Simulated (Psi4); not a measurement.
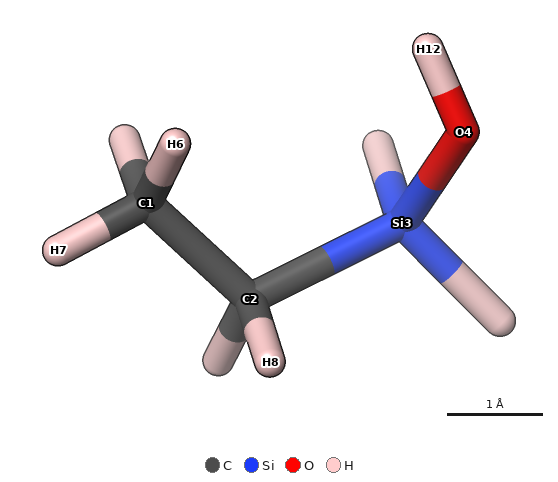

*The structure as given in the input (stick view, seen at a tilt; atoms are numbered from 1 in the order of the input).*

Run report: C2H8OSi, property calculation

- system: C2H8OSi, SMILES CC[SiH2]O
- method: M06-2X/aug-pcseg-1, RKS (Psi4 1.11)

The geometry comes from this level: PBE0-D4/def2-TZVP.

### Input file (calc.py)
```python
import psi4

psi4.set_memory(1600000000)
psi4.set_num_threads(1)
psi4.set_output_file('output.dat', False)

geom = psi4.geometry("""
C     -1.462000    -0.315100    -0.130400
C     -0.193100    -0.595200     0.670600
Si     1.348100     0.138200    -0.088600
O      1.258000     1.782700    -0.229600
H     -1.384700    -0.701300    -1.150800
H     -1.659100     0.758300    -0.198700
H     -2.341400    -0.775300     0.326800
H     -0.292100    -0.210900     1.691700
H     -0.031100    -1.675800     0.767200
H      1.555800    -0.473500    -1.435500
H      2.530600    -0.124900     0.769100
H      0.748100     2.137600    -0.957900
symmetry c1
""")

psi4.set_options({
    'basis': 'aug-pcseg-1',
    'reference': 'rks',
    'puream': True,
    'scf_type': 'df',
    'dft_radial_points': 99,
    'dft_spherical_points': 590,
})

e, wfn = psi4.energy("m06-2x", molecule=geom, return_wfn=True)
psi4.oeprop(wfn, "DIPOLE", "QUADRUPOLE", "MULLIKEN_CHARGES", "LOWDIN_CHARGES")
print(f'total energy {e:.8f} hartree = {e * 27.211386:.5f} eV')
for k, v in sorted(psi4.core.scalar_variables().items()):
    print(f'{k:45s} {v:18.10f}')
```

Machine: 1 thread of Intel Xeon @ 2.50GHz (Skylake/Cascade Lake), 16 GiB of memory available, shared host.

Launched with:
```bash
python calc.py
```

### What the program printed
```
Psi4 1.11 release

   => Loading Basis Set <=

    Name: AUG-PCSEG-1
    Role: ORBITAL
    Keyword: BASIS

         ---------------------------------------------------------
                                   SCF
                              RKS Reference
                        1 Threads,   1525 MiB Core
         ---------------------------------------------------------

  ==> Geometry <==

    Molecular point group: c1
    Full point group: C1

    Geometry (in Angstrom), charge = 0, multiplicity = 1:

       Center              X                  Y                   Z               Mass
    ------------   -----------------  -----------------  -----------------  -----------------
         C           -1.949875734578    -0.583173326265    -0.132262840328    12.000000000000
         C           -0.680975734578    -0.863273326265     0.668737159672    12.000000000000
         SI           0.860224265422    -0.129873326265    -0.090462840328    27.976926534650
         O            0.770124265422     1.514626673735    -0.231462840328    15.994914619570
         H           -1.872575734578    -0.969373326265    -1.152662840328     1.007825032230
         H           -2.146975734578     0.490226673735    -0.200562840328     1.007825032230
         H           -2.829275734578    -1.043373326265     0.324937159672     1.007825032230
         H           -0.779975734578    -0.478973326265     1.689837159672     1.007825032230
         H           -0.518975734578    -1.943873326265     0.765337159672     1.007825032230
         H            1.067924265422    -0.741573326265    -1.437362840328     1.007825032230
         H            2.042724265422    -0.392973326265     0.767237159672     1.007825032230
         H            0.260224265422     1.869526673735    -0.959762840328     1.007825032230

  Running in c1 symmetry.

  Rotational constants: A =      0.33565  B =      0.11976  C =      0.09986 [cm^-1]
  Rotational constants: A =  10062.48629  B =   3590.37943  C =   2993.63283 [MHz]
  Nuclear repulsion =  176.424078165349016

  Charge       = 0
  Multiplicity = 1
  Electrons    = 42
  Nalpha       = 21
  Nbeta        = 21

  ==> Algorithm <==

  SCF Algorithm Type is DF.
  DIIS enabled.
  MOM disabled.
  Fractional occupation disabled.
  Guess Type is SAD.
  Energy threshold   = 1.00e-06
  Density threshold  = 1.00e-06
  Integral threshold = 1.00e-12

  ==> Primary Basis <==

  Basis Set: AUG-PCSEG-1
    Blend: AUG-PCSEG-1
    Number of shells: 78
    Number of basis functions: 168
    Number of Cartesian functions: 176
    Spherical Harmonics?: true
    Max angular momentum: 2

  ==> DFT Potential <==

   => LibXC <=

    Version 7.1.2

   => Composite Functional: M06-2X <=

    Deriv               =              1
    GGA                 =           TRUE
    Meta                =           TRUE

    Exchange Hybrid     =           TRUE
    MP2 Hybrid          =          FALSE

   => Exchange Functionals <=

    1.0000   XC_HYB_MGGA_X_M06_2X

   => Exact (HF) Exchange <=

    0.5400               HF

   => Correlation Functionals <=

    1.0000   XC_MGGA_C_M06_2X

   => LibXC Density Thresholds  <==

    XC_MGGA_C_M06_2X:  1.00E-12
    XC_HYB_MGGA_X_M06_2X:  1.00E-15

   => Molecular Quadrature <=

    Radial Scheme          =       TREUTLER
    Pruning Scheme         =           NONE
    Nuclear Scheme         =       TREUTLER

    Blocking Scheme        =         OCTREE
    BS radius alpha        =              1
    Pruning alpha          =              1
    Radial Points          =             99
    Spherical Points       =            590
    Total Points           =         663566
    Total Blocks           =           4624
    Max Points             =            256
    Max Functions          =            167
    Weights Tolerance      =       1.00E-15

   => Loading Basis Set <=

    Name: (AUG-PCSEG-1 AUX)
    Role: JKFIT
    Keyword: DF_BASIS_SCF

  ==> Integral Setup <==

  DFHelper Memory: AOs need 0.112 GiB; user supplied 0.112 GiB.
  SCF_SUBTYPE=INCORE selected. In-core MEM_DF algorithm will be used.
  Using in-core AOs.

  ==> MemDFJK: Density-Fitted J/K Matrices <==

    J tasked:                   Yes
    K tasked:                   Yes
    wK tasked:                   No
    Memory [MiB]:               114
    Algorithm:                 Core
    Schwarz Cutoff:           1E-12
    Mask sparsity (%):       0.9637
    Fitting Condition:        1E-10

   => Auxiliary Basis Set <=

  Basis Set: (AUG-PCSEG-1 AUX)
    Blend: DEF2-UNIVERSAL-JKFIT
    Number of shells: 161
    Number of basis functions: 499
    Number of Cartesian functions: 586
    Spherical Harmonics?: true
    Max angular momentum: 4

  Cached 14.3% of DFT collocation blocks in 0.981 [GiB].

  Minimum eigenvalue in the overlap matrix is 6.2552577211E-05.
  Reciprocal condition number of the overlap matrix is 4.1681670296E-06.
    Using symmetric orthogonalization.

  ==> Pre-Iterations <==

  SCF Guess: Superposition of Atomic Densities via on-the-fly atomic UHF (no occupation information).

   -------------------------
    Irrep   Nso     Nmo
   -------------------------
     A        168     168
   -------------------------
    Total     168     168
   -------------------------

  ==> Iterations <==

                           Total Energy        Delta E     RMS |[F,P]|

   @DF-RKS iter SAD:  -445.00692579588502   -4.45007e+02   0.00000e+00
   @DF-RKS iter   1:  -445.26227500696695   -2.55349e-01   5.37657e-03 DIIS/ADIIS
   @DF-RKS iter   2:  -445.22714574742315    3.51293e-02   5.69407e-03 DIIS/ADIIS
   @DF-RKS iter   3:  -445.65250874802570   -4.25363e-01   5.50472e-04 DIIS/ADIIS
   @DF-RKS iter   4:  -445.65506758540488   -2.55884e-03   2.74408e-04 DIIS/ADIIS
   @DF-RKS iter   5:  -445.65599989336528   -9.32308e-04   3.95577e-05 DIIS
   @DF-RKS iter   6:  -445.65602444921075   -2.45558e-05   8.41616e-06 DIIS
   @DF-RKS iter   7:  -445.65602554115998   -1.09195e-06   2.76439e-06 DIIS
   @DF-RKS iter   8:  -445.65602566488121   -1.23721e-07   6.71255e-07 DIIS
  Energy and wave function converged.

  ==> Post-Iterations <==

   Electrons on quadrature grid:
      Ntotal   =   42.0000031345 ; deviation = 3.135e-06

    Orbital Energies [Eh]
    ---------------------

    Doubly Occupied:

       1A    -67.006699     2A    -19.621126     3A    -10.539822
       4A    -10.525618     5A     -5.557039     6A     -3.873826
       7A     -3.872027     8A     -3.871548     9A     -1.127839
      10A     -0.857794    11A     -0.711054    12A     -0.632074
      13A     -0.540592    14A     -0.515656    15A     -0.485850
      16A     -0.458441    17A     -0.436143    18A     -0.422359
      19A     -0.412932    20A     -0.377907    21A     -0.342884

    Virtual:

      22A     -0.010454    23A      0.001151    24A      0.009283
      25A      0.010407    26A      0.024724    27A      0.028226
      28A      0.031696    29A      0.034289    30A      0.045341
      31A      0.058351    32A      0.059394    33A      0.063273
      34A      0.071121    35A      0.084817    36A      0.085727
      37A      0.090563    38A      0.095070    39A      0.099483
      40A      0.102647    41A      0.115361    42A      0.128119
      43A      0.131290    44A      0.138399    45A      0.142531
      46A      0.150713    47A      0.158487    48A      0.161595
      49A      0.171755    50A      0.177201    51A      0.194924
      52A      0.199805    53A      0.207638    54A      0.209817
      55A      0.215269    56A      0.216613    57A      0.230495
      58A      0.233922    59A      0.238826    60A      0.248784
      61A      0.255950    62A      0.258085    63A      0.264983
      64A      0.271013    65A      0.278908    66A      0.291331
      67A      0.292304    68A      0.300702    69A      0.306682
      70A      0.310339    71A      0.313383    72A      0.318293
      73A      0.322917    74A      0.336514    75A      0.338742
      76A      0.344692    77A      0.346129    78A      0.356040
      79A      0.358976    80A      0.364444    81A      0.370611
      82A      0.378600    83A      0.386204    84A      0.413676
      85A      0.422277    86A      0.437496    87A      0.449015
      88A      0.451291    89A      0.456511    90A      0.464248
      91A      0.478865    92A      0.482812    93A      0.495383
      94A      0.504372    95A      0.516569    96A      0.541055
      97A      0.557867    98A      0.581257    99A      0.614431
     100A      0.624246   101A      0.647840   102A      0.668045
     103A      0.709638   104A      0.787289   105A      0.803840
     106A      0.830585   107A      0.872948   108A      0.904580
     109A      0.914985   110A      0.918649   111A      0.931634
     112A      0.945292   113A      0.964620   114A      0.985635
     115A      1.010316   116A      1.053549   117A      1.073993
     118A      1.077441   119A      1.118424   120A      1.163195
     121A      1.174852   122A      1.221421   123A      1.269275
     124A      1.332602   125A      1.393849   126A      1.444634
     127A      1.656950   128A      1.665364   129A      1.700709
     130A      1.706802   131A      1.799890   132A      1.852011
     133A      1.932741   134A      1.968965   135A      2.000787
     136A      2.027597   137A      2.066872   138A      2.093967
     139A      2.114133   140A      2.141786   141A      2.149103
     142A      2.169117   143A      2.180017   144A      2.185517
     145A      2.199525   146A      2.282413   147A      2.318175
     148A      2.364871   149A      2.461608   150A      2.515014
     151A      2.535816   152A      2.552113   153A      2.589163
     154A      2.632368   155A      2.639626   156A      2.672310
     157A      2.744791   158A      2.768385   159A      2.827590
     160A      2.840095   161A      2.849601   162A      3.011855
     163A      3.066442   164A      3.169957   165A      3.269072
     166A      3.356194   167A      3.423396   168A      3.688800

    Final Occupation by Irrep:
              A
    DOCC [    21 ]
    NA   [    21 ]
    NB   [    21 ]

  @DF-RKS Final Energy:  -445.65602566488121

   => Energetics <=

    Nuclear Repulsion Energy =            176.4240781653490160
    One-Electron Energy =                -962.8766008639554457
    Two-Electron Energy =                 361.5268399819717615
    DFT Exchange-Correlation Energy =     -20.7303429482464914
    Empirical Dispersion Energy =           0.0000000000000000
    VV10 Nonlocal Energy =                  0.0000000000000000
    Total Energy =                       -445.6560256648812128

Computation Completed

Properties will be evaluated at   0.000000,   0.000000,   0.000000 [a0]

Properties computed using the SCF density matrix

 Multipole Moments:

 ------------------------------------------------------------------------------------
     Multipole            Electronic (a.u.)      Nuclear  (a.u.)        Total (a.u.)
 ------------------------------------------------------------------------------------

 L = 1.  Multiply by 2.5417464519 to convert [e a0] to [Debye]
 Dipole X            :          3.9253061           -4.4557490           -0.5304429
 Dipole Y            :          2.8284668           -3.0051931           -0.1767263
 Dipole Z            :         -0.0647814           -0.1933932           -0.2581746
 Magnitude           :                                                    0.6158377

 ------------------------------------------------------------------------------------

	total time  =        164 seconds =       2.73 minutes

Properties will be evaluated at   0.000000,   0.000000,   0.000000 [a0]
OEProp: No title given, name of density matrix used for the following properties is 'SCF density'

 Multipole Moments:

 ------------------------------------------------------------------------------------
     Multipole            Electronic (a.u.)      Nuclear  (a.u.)        Total (a.u.)
 ------------------------------------------------------------------------------------

 L = 1.  Multiply by 2.5417464519 to convert [e a0] to [Debye]
 Dipole X            :          3.9253061           -4.4557490           -0.5304429
 Dipole Y            :          2.8284668           -3.0051931           -0.1767263
 Dipole Z            :         -0.0647814           -0.1933932           -0.2581746
 Magnitude           :                                                    0.6158377

 L = 2.  Multiply by 1.3450342976 to convert [e a0^2] to [Debye ang]
 Quadrupole XX       :       -252.1299327          225.2571887          -26.8727440
 Quadrupole XY       :        -80.2088159           78.9432563           -1.2655596
 Quadrupole XZ       :         14.2294081          -14.1538667            0.0755414
 Quadrupole YY       :       -152.6205023          127.0480067          -25.5724956
 Quadrupole YZ       :         27.6022105          -29.5976067           -1.9953961
 Quadrupole ZZ       :        -67.0667993           42.2204429          -24.8463564
 Traceless XX        :        -94.8575213           93.7486426           -1.1088787
 Traceless YY        :          4.6519092           -4.4605394            0.1913698
 Traceless ZZ        :         90.2056121          -89.2881032            0.9175089

 ------------------------------------------------------------------------------------
  Mulliken Charges: (a.u.)
   Center  Symbol    Alpha    Beta     Spin     Total
       1     C     3.38613  3.38613  0.00000 -0.77226
       2     C     3.50543  3.50543  0.00000 -1.01086
       3    SI     6.35537  6.35537  0.00000  1.28926
       4     O     4.39112  4.39112  0.00000 -0.78224
       5     H     0.37286  0.37286  0.00000  0.25428
       6     H     0.37809  0.37809  0.00000  0.24383
       7     H     0.36632  0.36632  0.00000  0.26736
       8     H     0.37992  0.37992  0.00000  0.24017
       9     H     0.37738  0.37738  0.00000  0.24523
      10     H     0.58671  0.58671  0.00000 -0.17341
      11     H     0.54288  0.54288  0.00000 -0.08576
      12     H     0.35779  0.35779  0.00000  0.28441

   Total alpha = 21.00000, Total beta = 21.00000, Total charge = -0.00000

  Lowdin Charges: (a.u.)
   Center  Symbol    Alpha    Beta     Spin     Total
       1     C     3.07230  3.07230  0.00000 -0.14460
       2     C     3.23387  3.23387  0.00000 -0.46774
       3    SI     6.45113  6.45113  0.00000  1.09773
       4     O     4.24968  4.24968  0.00000 -0.49935
       5     H     0.48215  0.48215  0.00000  0.03570
       6     H     0.48267  0.48267  0.00000  0.03466
       7     H     0.47868  0.47868  0.00000  0.04265
       8     H     0.48502  0.48502  0.00000  0.02995
       9     H     0.48658  0.48658  0.00000  0.02685
      10     H     0.54780  0.54780  0.00000 -0.09560
      11     H     0.54832  0.54832  0.00000 -0.09664
      12     H     0.48180  0.48180  0.00000  0.03640

  Total alpha = 21.00000, Total beta = 21.00000, Total charge =  0.00000
```

### Standard output
```
total energy -445.65602566 hartree = -12126.91814 eV
CURRENT ENERGY                                   -445.6560256649
CURRENT REFERENCE ENERGY                         -445.6560256649
DD SOLVATION ENERGY                                 0.0000000000
DFT FUNCTIONAL TOTAL ENERGY                      -445.6560256649
DFT TOTAL ENERGY                                 -445.6560256649
DFT VV10 ENERGY                                     0.0000000000
DFT XC ENERGY                                     -20.7303429482
GRID ELECTRONS ALPHA                               21.0000015673
GRID ELECTRONS BETA                                21.0000015673
GRID ELECTRONS TOTAL                               42.0000031345
NUCLEAR REPULSION ENERGY                          176.4240781653
ONE-ELECTRON ENERGY                              -962.8766008640
PCM POLARIZATION ENERGY                             0.0000000000
PE ENERGY                                           0.0000000000
SCF ITERATION ENERGY                             -445.6560256649
SCF ITERATIONS                                      8.0000000000
SCF TOTAL ENERGY                                 -445.6560256649
TWO-ELECTRON ENERGY                               361.5268399820
XC GRID RADIAL POINTS                              99.0000000000
XC GRID SPHERICAL POINTS                          590.0000000000
XC GRID TOTAL POINTS                           663566.0000000000
```

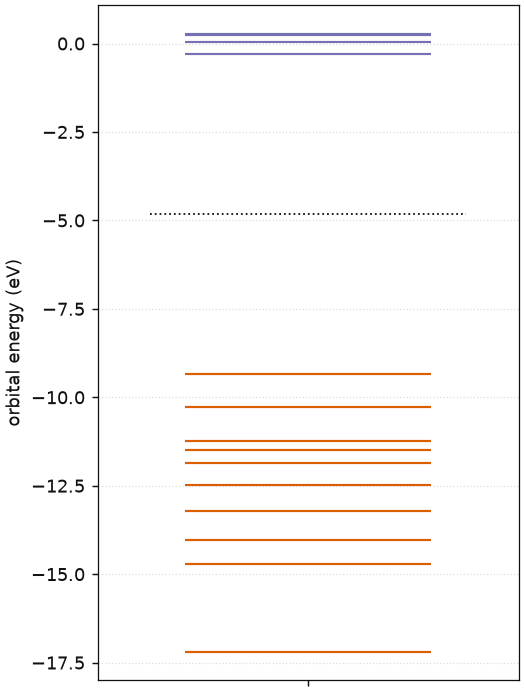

*Orbital energies near the frontier; the dotted line parts filled from empty levels, and levels within 0.02 eV of each other stand side by side.*

Highest filled −9.33 eV, lowest empty −0.28 eV, 9.05 eV apart.

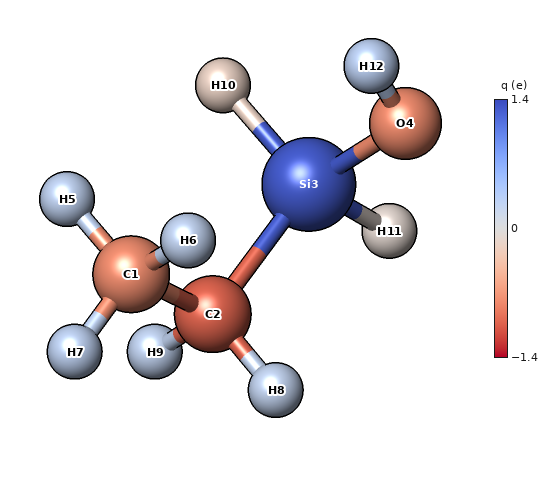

*Mulliken charges, as the colour of each atom (ball-and-stick view, seen at a tilt; atoms are numbered from 1 in the order of the input; Mulliken charges depend strongly on the basis).*

By element: C −1.01 to −0.77, Si +1.29, O −0.78 and H −0.17 to +0.28 e.

### Key numbers

```tsv
quantity	value
outcome	converged
total energy	−445.656026 hartree
basis functions	168
HOMO	−9.33 eV
LUMO	−0.28 eV
dipole moment	1.57 D
wall time	2.8 min
peak memory	1.4 GiB
```
